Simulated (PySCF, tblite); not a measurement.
# C4H12GeN2S: geometry, infrared bands and NMR shifts

Aim: predict the infrared bands and NMR shifts of C4H12GeN2S (`C[NH][GeH2]/[N]=C(/C)CS`).

The runs use tblite 0.8.0 and PySCF 2.14.0, with density-fitted response routines of our own; the level of theory stands in each step. All values are computed, except where a source is named. Atoms count from 0, in the outputs and in this text.

## 1. The starting structure

20 atoms, charge 0, multiplicity 1; geometry from: force field or distance geometry start.

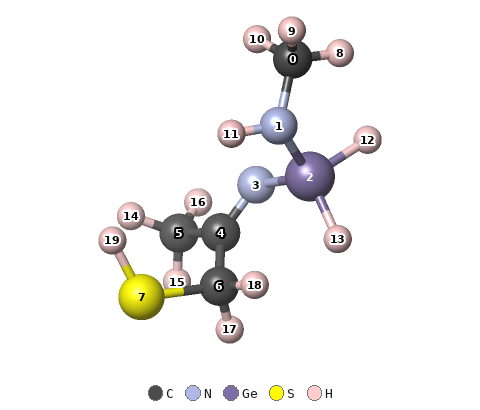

As it starts; carbon dark grey, nitrogen light blue, germanium purple, sulfur yellow, hydrogen pink, atoms numbered; sticks join atoms by distance.

## 2. Geometry optimisation with GFN2-xTB

The job: settings as JSON, then the geometry in Å.

```
{"job": {"kind": "relax", "xc": "GFN2-xTB", "basis": "xTB"}, "charge": 0, "multiplicity": 1}
C      3.310100     0.149600     0.540400
N      2.139900    -0.719500     0.757900
Ge     1.079500    -0.823700    -0.753200
N     -0.152200     0.536400    -0.872700
C     -1.364800     0.361200    -0.510900
C     -2.265100     1.566500    -0.664400
C     -1.918600    -0.910100    -0.002500
S     -2.598800    -0.731300     1.687100
H      3.705200     0.042600    -0.496700
H      4.133400    -0.059500     1.225000
H      3.012600     1.222800     0.679800
H      1.617800    -0.487800     1.632700
H      2.065300    -0.585400    -1.937900
H      0.503800    -2.236200    -1.008100
H     -2.343300     2.075900     0.339500
H     -3.250200     1.203300    -1.001700
H     -1.851800     2.261700    -1.402700
H     -2.780700    -1.175000    -0.682000
H     -1.238000    -1.755100    -0.042100
H     -1.809100     0.074100     2.509400
```

On the command line:

```
$ OMP_NUM_THREADS=1 python probes_run.py task.json out
```

The driver reads the jobs from task.json and runs them one after another.

What it wrote:

```text
step      E/eV     max force
  0    -698.03144    2.060
  1    -698.21155    1.525
  2    -698.33329    0.960
  3    -698.41539    0.682
  4    -698.49889    0.567
  5    -698.54226    0.524
  6    -698.57722    0.388
  7    -698.60349    0.338
  8    -698.62835    0.339
  9    -698.64555    0.306
 10    -698.65955    0.262
 11    -698.67476    0.242
 12    -698.69320    0.316
 13    -698.71044    0.341
 14    -698.72304    0.252
 15    -698.73202    0.216
 16    -698.74024    0.217
 17    -698.74772    0.206
 18    -698.75289    0.167
 19    -698.75630    0.139
 20    -698.75933    0.123
 21    -698.76231    0.129
 22    -698.76485    0.107
 23    -698.76676    0.090
 24    -698.76814    0.071
 25    -698.76915    0.083
 26    -698.76996    0.088
 27    -698.77070    0.077
 28    -698.77146    0.080
 29    -698.77212    0.064
 30    -698.77265    0.060
 31    -698.77317    0.058
 32    -698.77385    0.073
 33    -698.77471    0.097
 34    -698.77558    0.077
 35    -698.77628    0.060
 36    -698.77686    0.060
 37    -698.77748    0.066
 38    -698.77813    0.070
 39    -698.77867    0.052
 40    -698.77911    0.044
 41    -698.77961    0.051
 42    -698.78031    0.079
 43    -698.78127    0.096
 44    -698.78239    0.100
 45    -698.78354    0.082
 46    -698.78479    0.087
 47    -698.78653    0.136
 48    -698.78920    0.199
 49    -698.79267    0.221
 50    -698.79612    0.168
 51    -698.79963    0.144
 52    -698.79938    0.225
 53    -698.80479    0.150
 54    -698.80706    0.130
 55    -698.81094    0.155
 56    -698.81308    0.138
 57    -698.81550    0.178
 58    -698.81806    0.112
 59    -698.82107    0.127
 60    -698.82346    0.123
 61    -698.82702    0.176
 62    -698.83081    0.212
 63    -698.83396    0.142
 64    -698.83725    0.121
 65    -698.83866    0.115
 66    -698.84051    0.101
 67    -698.84196    0.098
 68    -698.84348    0.088
 69    -698.84487    0.088
 70    -698.84664    0.085
 71    -698.84832    0.078
 72    -698.84988    0.098
 73    -698.85103    0.074
 74    -698.85242    0.084
 75    -698.85363    0.088
 76    -698.85536    0.093
 77    -698.85687    0.086
 78    -698.85820    0.082
 79    -698.85939    0.070
 80    -698.86057    0.085
 81    -698.86152    0.081
 82    -698.86215    0.049
 83    -698.86258    0.052
 84    -698.86296    0.048
 85    -698.86338    0.052
 86    -698.86382    0.042
 87    -698.86420    0.041
 88    -698.86457    0.051
 89    -698.86497    0.060
 90    -698.86544    0.058
 91    -698.86591    0.047
 92    -698.86632    0.049
 93    -698.86664    0.041
 94    -698.86688    0.044
 95    -698.86707    0.041
 96    -698.86723    0.026
 97    -698.86739    0.034
 98    -698.86757    0.039
 99    -698.86782    0.048
100    -698.86817    0.048
101    -698.86860    0.046
102    -698.86900    0.050
103    -698.86933    0.048
104    -698.86965    0.045
105    -698.87002    0.040
106    -698.87047    0.049
107    -698.87090    0.056
108    -698.87122    0.042
109    -698.87147    0.039
110    -698.87172    0.043
111    -698.87203    0.034
112    -698.87239    0.045
113    -698.87272    0.040
114    -698.87294    0.034
115    -698.87312    0.029
116    -698.87330    0.027
117    -698.87348    0.031
118    -698.87362    0.030
119    -698.87372    0.024
120    -698.87380    0.022
121    -698.87392    0.027
122    -698.87415    0.039
123    -698.87452    0.047
124    -698.87506    0.057
125    -698.87569    0.055
126    -698.87627    0.057
127    -698.87679    0.058
128    -698.87736    0.056
129    -698.87800    0.054
130    -698.87848    0.054
131    -698.87870    0.064
132    -698.87912    0.038
133    -698.87933    0.027
134    -698.87948    0.034
135    -698.87958    0.024
136    -698.87966    0.021
137    -698.87975    0.019
138    -698.87983    0.018
139    -698.87995    0.021
140    -698.88005    0.024
141    -698.88015    0.025
142    -698.88023    0.019
143    -698.88030    0.020
144    -698.88037    0.019
145    -698.88043    0.017
146    -698.88050    0.016
147    -698.88055    0.015
148    -698.88060    0.014
149    -698.88064    0.016
150    -698.88069    0.016
151    -698.88075    0.017
152    -698.88080    0.014
153    -698.88084    0.013
154    -698.88087    0.013
155    -698.88090    0.013
156    -698.88094    0.012
157    -698.88097    0.011
158    -698.88099    0.012
159    -698.88101    0.010
```

Hardware: 1 thread of Intel Xeon 6975P-C, shared host.

Step by step: (not every step is listed)

```csv
step,energy from step 0 (eV),largest force (eV/Å)
0,0.0000,2.0602
1,-0.1801,1.5252
2,-0.3019,0.9602
3,-0.3840,0.6822
4,-0.4674,0.5669
5,-0.5108,0.5239
6,-0.5458,0.3875
7,-0.5720,0.3379
8,-0.5969,0.3393
22,-0.7334,0.1068
36,-0.7454,0.0595
50,-0.7647,0.1682
64,-0.8058,0.1213
78,-0.8268,0.0818
92,-0.8349,0.0494
106,-0.8390,0.0486
120,-0.8424,0.0217
134,-0.8480,0.0343
148,-0.8492,0.0144
154,-0.8494,0.0135
155,-0.8495,0.0132
156,-0.8495,0.0120
157,-0.8495,0.0106
158,-0.8496,0.0123
159,-0.8496,0.0096
```

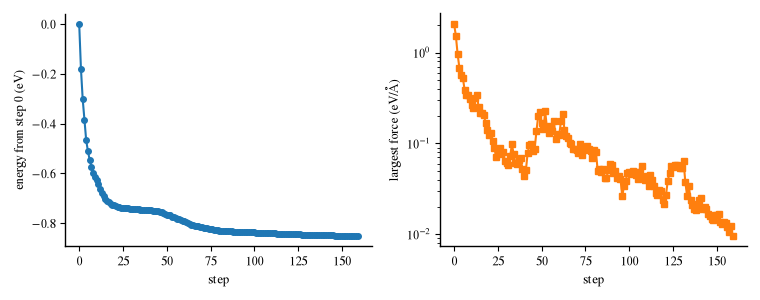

Energy and force, step by step.

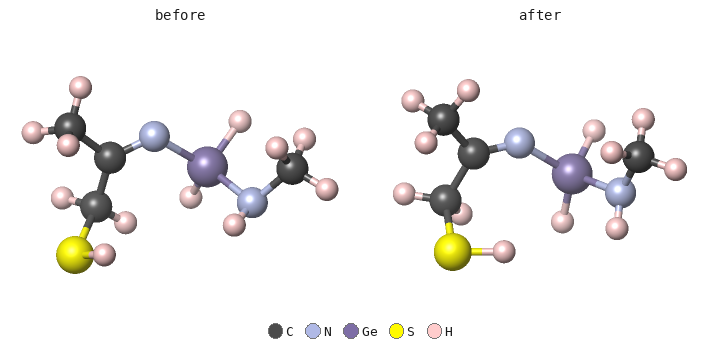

The geometry before (left) and after (right).

Distances of close pairs at the start and the end, largest changes first:

```csv
bond,before (Å),after (Å),change (Å)
Ge2–H12,1.560,1.494,-0.066
S7–H19,1.396,1.335,-0.061
C6–H17,1.129,1.089,-0.041
C5–H14,1.128,1.089,-0.040
N1–Ge2,1.849,1.813,-0.036
N1–H11,1.045,1.011,-0.034
Ge2–H13,1.546,1.516,-0.031
C4–C6,1.477,1.506,+0.029
```

The next job starts from the end point, and lists it.

## 3. Vibrational analysis with GFN2-xTB

The job: settings as JSON, then the geometry in Å.

```
{"job": {"kind": "ir", "xc": "GFN2-xTB", "basis": "xTB"}, "charge": 0, "multiplicity": 1}
C      2.937967     0.567360     0.548804
N      2.315648    -0.743898     0.563077
Ge     1.100738    -1.204257    -0.701220
N     -0.120644     0.136024    -0.851640
C     -1.326339     0.315384    -0.555711
C     -1.954619     1.668096    -0.690459
C     -2.235444    -0.757235    -0.015034
S     -2.196453    -0.698859     1.813012
H      3.179937     0.817575    -0.482989
H      3.861263     0.546087     1.131410
H      2.292599     1.358417     0.946725
H      2.108227    -1.030200     1.510298
H      1.796382    -1.163742    -2.022776
H      0.655404    -2.601074    -0.315963
H     -2.461357     1.932672     0.236109
H     -2.696049     1.648482    -1.487833
H     -1.198599     2.410888    -0.925264
H     -3.276000    -0.586477    -0.285167
H     -1.913336    -1.750641    -0.332239
H     -0.874474    -0.853926     1.913823
```

What it wrote:

```text
mode    cm-1     km/mol
  1      19.4      0.78
  2      38.9      1.75
  3      56.0      0.15
  4     100.5      0.56
  5     134.5      0.97
  6     142.9      3.60
  7     155.6      3.31
  8     178.7      2.08
  9     219.6     17.72
 10     224.5     15.93
 11     281.0     35.15
 12     310.7      9.35
 13     423.1     14.65
 14     476.3     65.98
 15     499.0    152.09
 16     516.9     30.89
 17     580.5     69.77
 18     625.7     56.17
 19     658.9     82.41
 20     703.6     99.35
 21     716.5     83.52
 22     779.7     25.68
 23     787.0    198.05
 24     866.6      3.87
 25     936.1      1.09
 26     999.9      7.55
 27    1028.3      4.85
 28    1048.4     29.33
 29    1096.6     27.43
 30    1108.6      7.66
 31    1120.3     25.24
 32    1193.5     17.75
 33    1201.1     76.70
 34    1327.8     20.33
 35    1375.6     28.81
 36    1419.5      4.88
 37    1420.4      2.77
 38    1454.1     11.81
 39    1462.1      9.14
 40    1484.5      6.28
 41    1498.1      1.76
 42    1724.3    311.72
 43    1849.2    405.53
 44    2039.3    387.75
 45    2394.7    125.93
 46    2901.9     57.05
 47    2962.3     16.30
 48    2967.4     70.49
 49    3008.6     25.01
 50    3010.9      4.14
 51    3013.3     12.11
 52    3022.5     14.16
 53    3066.1     11.43
 54    3397.4     12.72
```

Which atoms move in the most intense modes:

```csv
cm⁻¹,km/mol,atoms
499,152.1,"N1 33 %, H11 23 %, Ge2 13 %"
704,99.3,"H12 39 %, C6 22 %, S7 11 %"
716,83.5,"H12 35 %, C6 23 %, S7 12 %"
787,198.1,"H12 51 %, H13 41 %"
1724,311.7,"C4 57 %, N3 41 %"
1849,405.5,H13 97 %
2039,387.8,H12 97 %
2395,125.9,H19 97 %
```

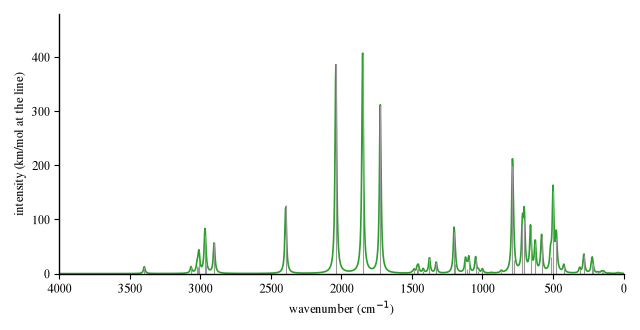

The infrared spectrum from these modes, unscaled. Lines are broadened to a width of 14 cm⁻¹ (Lorentzian).

## 4. Nuclear shieldings: PBE0/pcSseg-1

The job, as its differences from that of step 3:

```diff
@@ -1,2 +1,2 @@
-{"job": {"kind": "ir", "xc": "GFN2-xTB", "basis": "xTB"}, "charge": 0, "multiplicity": 1}
+{"job": {"kind": "nmr", "xc": "PBE0", "basis": "pcSseg-1"}, "charge": 0, "multiplicity": 1}
 C      2.937967     0.567360     0.548804
```

With the program's defaults for keys left out, this is: GIAO PBE0/pcSseg-1 NMR shielding, non-relativistic, gas phase.

What it wrote:

```text
coarse grid: 74360 points
cycle   1  E = -2743.2206179755  dE =  1.574e-01  |g| = 1.016e+00  |ddm| = 4.106e+00
cycle   2  E = -2743.0874858475  dE =  1.331e-01  |g| = 1.262e+00  |ddm| = 1.604e+00
cycle   3  E = -2743.3226184286  dE = -2.351e-01  |g| = 2.738e-01  |ddm| = 1.199e+00
cycle   4  E = -2743.3374188368  dE = -1.480e-02  |g| = 8.936e-02  |ddm| = 2.800e-01
cycle   5  E = -2743.3387787839  dE = -1.360e-03  |g| = 2.459e-02  |ddm| = 8.979e-02
cycle   6  E = -2743.3389061415  dE = -1.274e-04  |g| = 5.969e-03  |ddm| = 2.237e-02
cycle   7  E = -2743.3389128437  dE = -6.702e-06  |g| = 1.475e-03  |ddm| = 6.150e-03
final grid: 156064 points
cycle   8  E = -2743.3389438910  dE =  2.625e-07  |g| = 1.902e-03  |ddm| = 4.097e-03
cycle   9  E = -2743.3389428747  dE =  1.016e-06  |g| = 2.836e-03  |ddm| = 4.391e-03
cycle  10  E = -2743.3389447373  dE = -1.863e-06  |g| = 2.473e-04  |ddm| = 2.565e-03
cycle  11  E = -2743.3389447502  dE = -1.291e-08  |g| = 6.589e-05  |ddm| = 2.559e-04
cycle  12  E = -2743.3389447511  dE = -8.595e-10  |g| = 1.484e-05  |ddm| = 7.241e-05
converged SCF energy = -2743.3389447511

GIAO shielding tensors (ppm)
atom      isotropic    diamagn.    paramagn.     s11        s22        s33       span
  0 C      151.121     244.061     -92.940    128.632    140.479    184.253     55.621
  1 N      240.908     327.619     -86.711    217.865    244.184    260.675     42.810
  2 Ge    1407.087    2758.356   -1351.269   1316.426   1419.947   1484.888    168.463
  3 N     -103.809     338.870    -442.679   -406.776   -140.726    236.076    642.852
  4 C        5.220     255.874    -250.654    -89.506    -17.842    123.008    212.514
  5 C      156.823     250.833     -94.010    130.521    150.805    189.142     58.621
  6 C      152.205     254.408    -102.203    139.648    147.926    169.039     29.391
  7 S      568.634    1056.900    -488.266    410.279    501.988    793.635    383.356
  8 H       28.837      29.571      -0.734     24.952     26.599     34.961     10.009
  9 H       28.672      26.984       1.689     23.397     26.199     36.421     13.023
 10 H       28.610      31.560      -2.949     22.540     27.851     35.439     12.899
 11 H       31.596      35.375      -3.779     22.724     30.206     41.858     19.134
 12 H       26.773      30.245      -3.472     20.217     21.744     38.358     18.141
 13 H       26.297      30.229      -3.933     19.838     22.209     36.843     17.005
 14 H       28.735      30.514      -1.779     24.773     29.754     31.678      6.905
 15 H       29.568      29.172       0.396     26.249     27.991     34.463      8.214
 16 H       29.838      31.063      -1.225     25.913     28.881     34.721      8.809
 17 H       29.100      31.445      -2.346     25.368     27.251     34.680      9.312
 18 H       28.458      32.244      -3.787     25.210     26.975     33.188      7.978
 19 H       30.137      32.655      -2.518     21.852     30.105     38.453     16.601
```

It took 38 s on 1 thread of Intel Xeon 6975P-C, shared host; peak memory 1.1 GiB.

The references, computed at this level on geometries of the same kind, shield at (ppm): 1H TMS 31.72, 13C TMS 186.9, 15N NH3 267.7, 33S CS2 504, 73Ge GeMe4 1331. Their shielding less the atom's gives the shift. The references are single molecules in the gas phase, so shifts against H2O, NH3, PH3, H3PO4 or CFCl3 are not on the usual liquid scales and can be off by tens of ppm. Atoms listed in one row are averaged.

```csv
atoms,environment,σ (ppm),δ (ppm)
C4,C=N carbon,5.2,181.7
C0,methyl carbon bonded to N,151.1,35.8
C6,sp3 CH2 bonded to S,152.2,34.7
C5,methyl carbon,156.8,30.1
"H12, H13",hydrogen on a germanium bonded to 2 N,26.53,5.18
"H8, H9, H10",hydrogen on a methyl carbon bonded to N,28.71,3.01
"H17, H18",hydrogen on an sp3 CH2 bonded to S,28.78,2.94
"H14, H15, H16",hydrogen on a methyl carbon,29.38,2.34
H19,hydrogen on a thiol sulfur,30.14,1.58
H11,"hydrogen on a nitrogen bonded to C, Ge",31.60,0.12
N3,imine nitrogen,-103.8,371.5
N1,"nitrogen bonded to C, Ge, H",240.9,26.8
Ge2,"germanium bonded to 2 N, 2 H",1407,-76
S7,thiol sulfur,569,-65
```

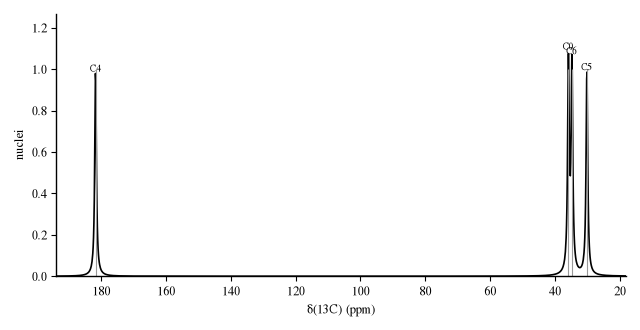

13C lines at the computed shifts, without couplings. Lines are broadened to a width of 0.61 ppm (Lorentzian).

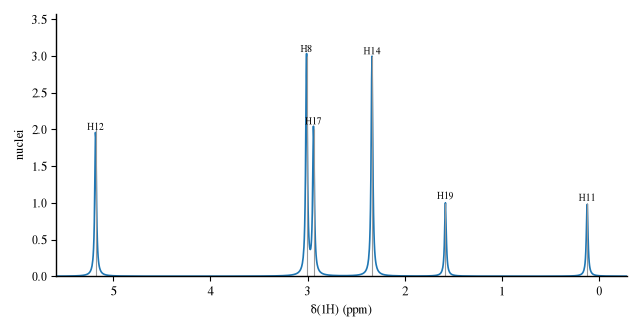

1H lines at the computed shifts, without couplings. Lines are broadened to a width of 0.02 ppm (Lorentzian).

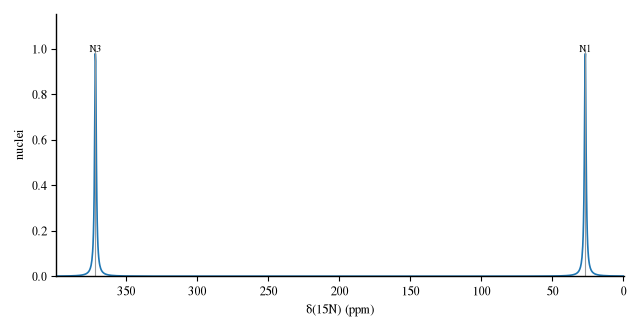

15N lines at the computed shifts, without couplings. Lines are broadened to a width of 1 ppm (Lorentzian).

The run also stored atomic charges by several schemes (e):

```csv
atoms,Mulliken,IAO,Hirshfeld,ESP fit
C0,-0.09,-0.30,-0.08,-0.02
N1,-0.74,-0.64,-0.25,-0.72
Ge2,0.75,0.84,0.39,0.51
N3,-0.65,-0.54,-0.26,-0.58
C4,0.03,0.21,0.10,0.54
C5,-0.19,-0.45,-0.13,-0.44
C6,-0.31,-0.37,-0.08,-0.37
S7,-0.12,-0.05,-0.04,-0.29
```

Hirshfeld charges:

C0 -0.08; N1 -0.25; Ge2 0.39; N3 -0.26; C4 0.10; C5 -0.13; C6 -0.08; S7 -0.04; H8 0.04; H9 0.04; H10 0.03; H11 0.10; H12 -0.07; H13 -0.08; H14 0.04; H15 0.05; H16 0.05; H17 0.05; H18 0.04; H19 0.05

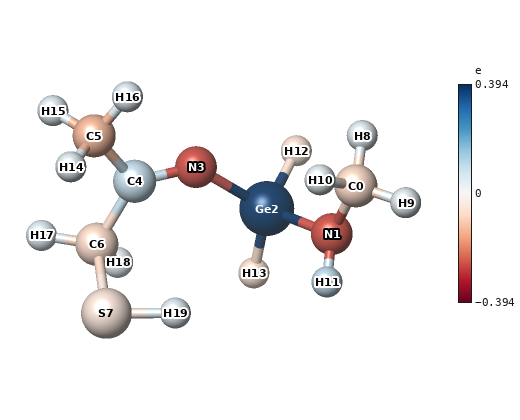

Hirshfeld charges, as colours on the atoms.

Mayer bond orders: C0–N1 0.96, N1–Ge2 0.94, Ge2–N3 0.84, N3–C4 1.92, C4–C5 1.01, C4–C6 0.96, C6–S7 1.01.

## 5. What came out

| quantity | value |
| --- | --- |
| strongest single infrared mode (GFN2-xTB) | 1849 cm⁻¹, 406 km/mol |
| zero-point energy (GFN2-xTB) | 94.4 kcal/mol |
| 13C shifts against TMS (PBE0/pcSseg-1) | 181.7, 35.8, 34.7, 30.1 ppm |
| 1H shifts against TMS (PBE0/pcSseg-1, means over atoms taken as alike) | 5.18, 3.01, 2.94, 2.34, 1.58, 0.12 ppm |
| 15N shifts against NH3 (PBE0/pcSseg-1) | 371.5, 26.8 ppm |
| 73Ge shifts against GeMe4 (PBE0/pcSseg-1) | -76 ppm |
| 33S shifts against CS2 (PBE0/pcSseg-1) | -65 ppm |

The optimisation took 159 steps and gained 0.850 eV; among the close pairs (by a distance rule), Ge2–H12 changed most, from 1.560 to 1.494 Å. All 54 modes are real, so the xTB geometry is a minimum. The strongest single mode, at 1849 cm⁻¹, moves mainly H13. Unscaled tight-binding wavenumbers are off by several per cent, some by more. Its intensities can rank the bands wrongly. At PBE0/pcSseg-1: The largest span, 643 ppm, is at N3, where the paramagnetic term is -443 ppm. Spin-orbit coupling is left out, which matters for shieldings and couplings at and beside the heavy atoms.
